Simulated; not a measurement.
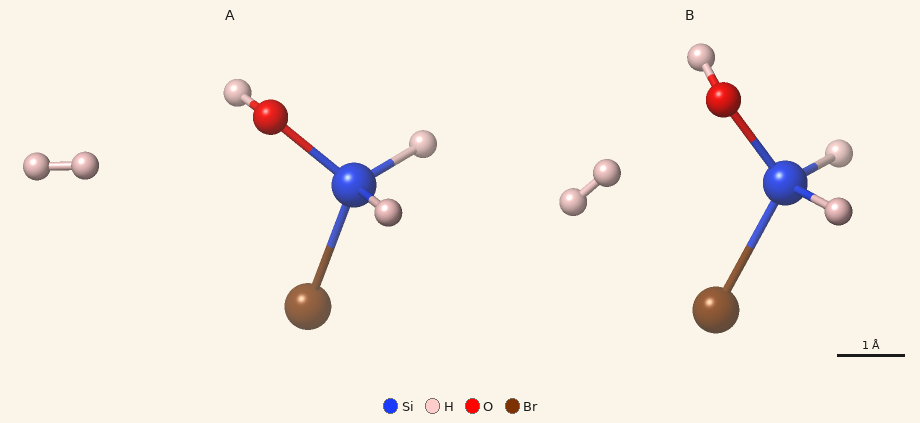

Two geometries of SiH5OBr, drawn at one scale. One is the start of a relaxation, the other its converged end. A ball-and-stick model, seen at a tilt.

The calculation used an electronic-structure code, RHF/def2-SVP. Settings: no spin polarisation; force threshold 0.03 eV/Å; at most 50 steps.

Which of the two is the end point?

Structure A is the relaxed one. The run was meant to prepare an end point of a later path (reaction) calculation, from a guessed geometry; whether the relaxed structure still is that end point isn't judged here. An H atom moves most after the best rigid fit: 1.36 Å. Largest moves by element: H 1.36 Å, Br 0.90 Å, Si 0.44 Å, O 0.42 Å. Near-neighbour distances that change, for instance: Br–Si 2.289 → 2.239 Å, H–H 0.711 → 0.747 Å. Bond angles that change, for instance: O–Si–Br 118.3° → 110.5°, H–Si–Br 104.5° → 108.4°, O–Si–H 108.8° → 111.9°. Among other motions, groups turn about O–Si by about 25°. Over 18 accepted moves (19 points after the start) the energy falls by 12.2 kcal/mol. The largest force component goes from 1.4 to 0.013 eV/Å. The line search rejected the trial step at point 8 of the run, counted from 0. The forces were under the threshold at step 9 (counted from 0), but the run went on from there. The run took 36 s on 1 thread of Arm Neoverse V2 (shared host), peak memory 0.17 GiB.

Limits of the set-up: Hartree-Fock leaves out electron correlation.
